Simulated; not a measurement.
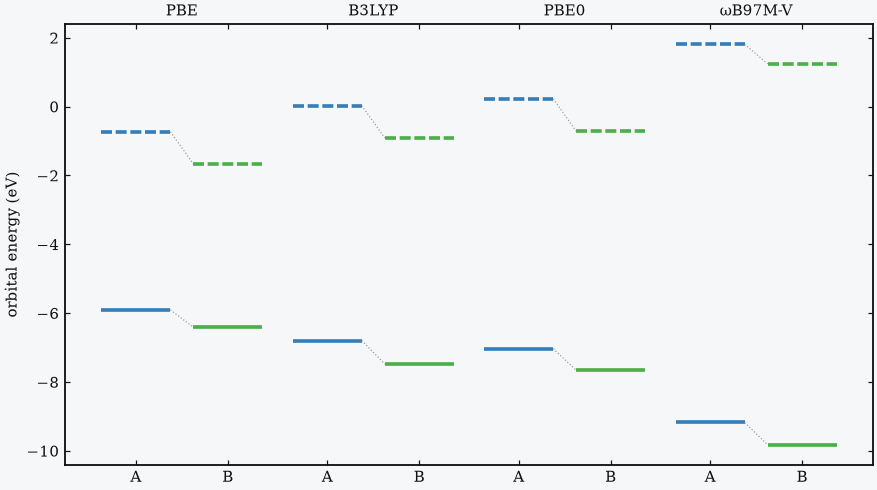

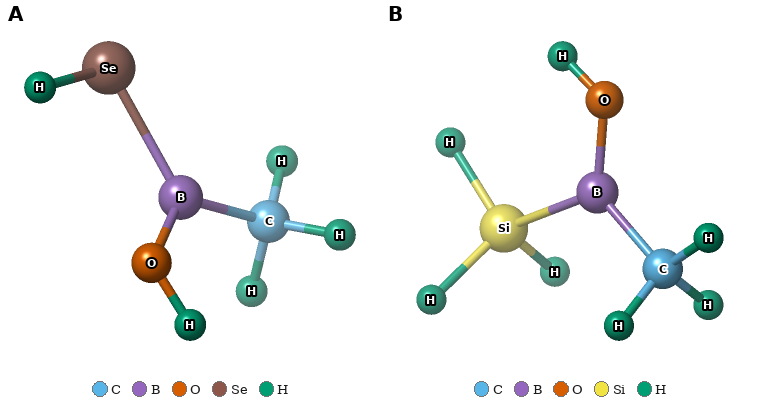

One change: A, CH₅BOSe (SMILES CB(O)[SeH]), becomes B, CH₇BOSi (SMILES CB(O)[SiH3]). SeH on B is replaced by SiH₃. HOMO (solid) and LUMO (dashed) computed in def2-TZVPP at PBE0-D4/def2-TZVP geometries, both minima by their frequencies, gas phase. Empty levels above zero depend strongly on the basis.

### What does the change do to HOMO and LUMO?

PBE: the HOMO falls by 0.51 eV, the LUMO falls by 0.93 eV, and the separation goes from 5.17 to 4.75 eV. B3LYP: the HOMO falls by 0.68 eV, the LUMO falls by 0.94 eV, and the separation goes from 6.82 to 6.57 eV. PBE0: the HOMO falls by 0.63 eV, the LUMO falls by 0.94 eV, and the separation goes from 7.26 to 6.95 eV. ωB97M-V: the HOMO falls by 0.65 eV, the LUMO falls by 0.57 eV, and the separation goes from 10.99 to 11.07 eV.

### Do the functionals agree on the effect?

They agree on the direction for both levels; the HOMO shift lies between −0.68 and −0.51 eV and the LUMO shift between −0.94 and −0.57 eV, while the separations themselves differ by up to 6.3 eV between functionals.
